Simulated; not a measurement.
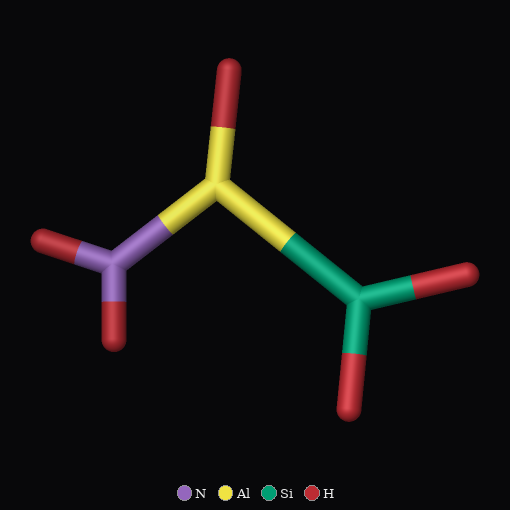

Charge +1, singlet. The geometry was computed by an optimisation with PBE-D4/def2-SVP. No frequency run is at hand to confirm it as a minimum. Level of theory: RKS PBE-D4/def2-SVP.

Estimate the dispersion correction.

−11.5 kJ/mol.

The run behind this (8 atoms in its input) took 17 s of wall time on 2 threads of Arm Neoverse V1. The host was shared with other jobs. The program was a development build.
